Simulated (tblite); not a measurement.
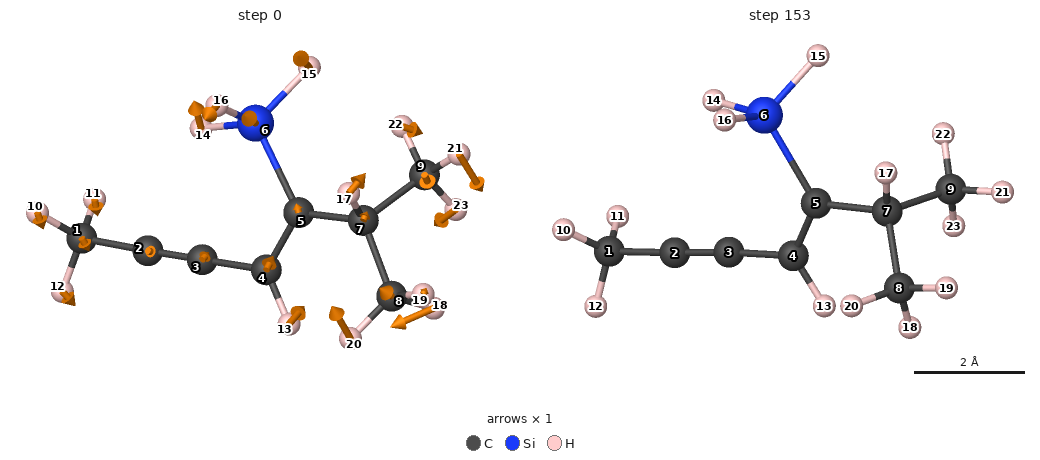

The structure of C8H14Si before (left) and after (right) a relaxation, at one scale. The orange arrows give the displacements, at their true length.

The picture is a ball-and-stick view, seen at a tilt.

Level of theory: tblite 0.8.0, GFN2-xTB geometry optimisation, gas phase. 

Q: What changed between the two?

A: H21 moves most after the best rigid fit: 1.08 Å. By element the largest moves are H 1.08 Å, Si 0.61 Å, C 0.48 Å. Some distances before and after: C5–C7 1.462 → 1.513 Å, C5–Si6 1.836 → 1.885 Å, C8–H19 1.135 → 1.088 Å, C3–C4 1.454 → 1.407 Å. Bond angles that change, for instance: C4–C5–Si6 116.0° → 122.9°, H18–C8–H20 115.4° → 108.6°, Si6–C5–C7 121.5° → 116.2°. Among other motions, groups turn about C5–C7 by about 35°, C7–C9 by about 25°. After 153 geometry steps the energy has fallen by 77.1 kJ/mol. Cost: 2.5 s on 1 thread of Arm Neoverse N1, on a shared host.
